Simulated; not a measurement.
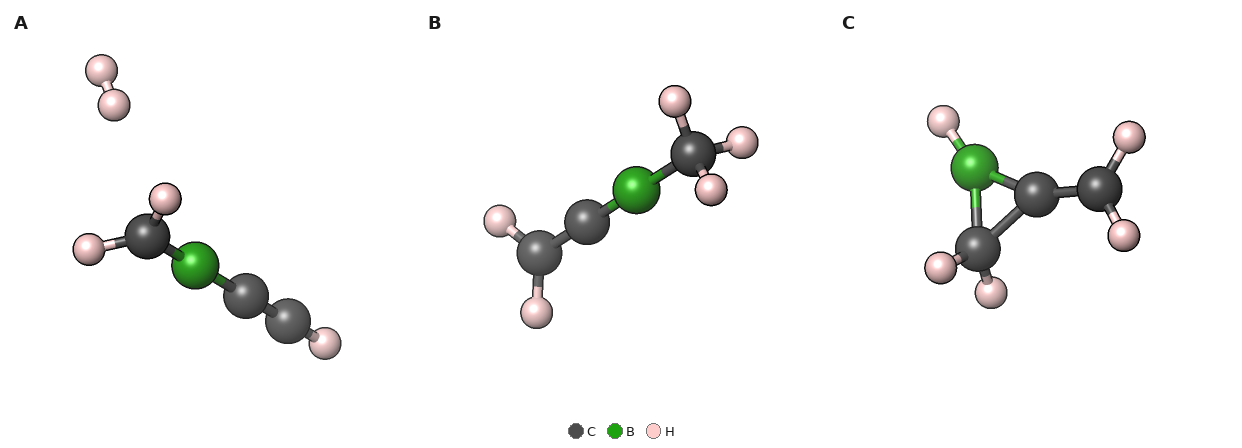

3 stationary structures of one formula. Geometries: PBE0-D4/def2-TZVP. Electronic energies: RHF-CCSD(T) (frozen core)/def2-TZVPP, without zero-point energy. No frequency run is at hand to confirm each as a minimum. Each is one conformer, not always the lowest.

Which is lowest in energy, and by how much?

B is lowest; C lies 35.7 kJ/mol above it, A lies 146.3 kJ/mol above it.

Cost: 3 timed runs behind this (CCSD(T)/def2-TZVPP; inputs of 9 atoms) took 35 to 39 s of wall time each, on 2 threads of Arm Neoverse V2. The hosts were shared, and the program was a development build.
